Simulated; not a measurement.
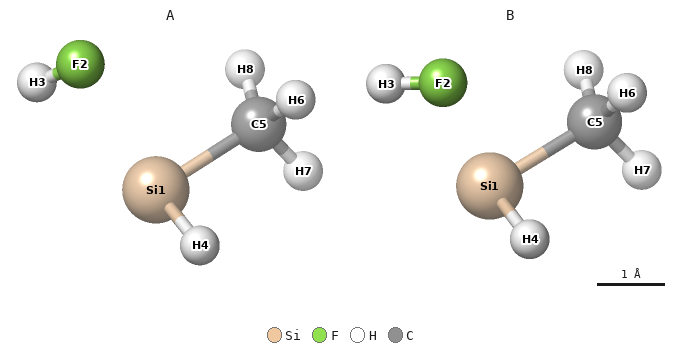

Two geometries of CH$_{5}$FSi, drawn at one scale. One is the start of a relaxation, the other its converged end. The picture is a ball-and-stick view, seen at a tilt.

All numbers below come from RKS PBE0/def2-SVP. Settings: no spin polarisation; force threshold 0.03 eV/Å; at most 50 steps.

Which geometry has the lower energy?

Structure B is the relaxed one. The run was meant to prepare an end point of a later path (reaction) calculation, from a guessed geometry; whether the relaxed structure still is that end point isn't judged here. F2 moves most after the best rigid fit: 0.49 Å. By element the largest moves are F 0.49 Å, H 0.19 Å, Si 0.11 Å, C 0.08 Å. Some distances before and after: Si1–F2 2.782 → 2.263 Å, F2–H3 0.926 → 0.932 Å, Si1–C5 1.902 → 1.906 Å. The energy falls by 2.56 kcal/mol in 6 geometry steps. Largest force component: 0.25 eV/Å at the start, 0.025 eV/Å at the end. The run took 8.8 s on 1 thread of Intel(R) Xeon(R) 6975P-C (Granite Rapids) (shared host), peak memory 0.15 GiB.

Limits of the set-up: the start holds two separate molecules, 2.7 Å apart at their closest, whose relative position is a soft coordinate and is computed without a dispersion correction.
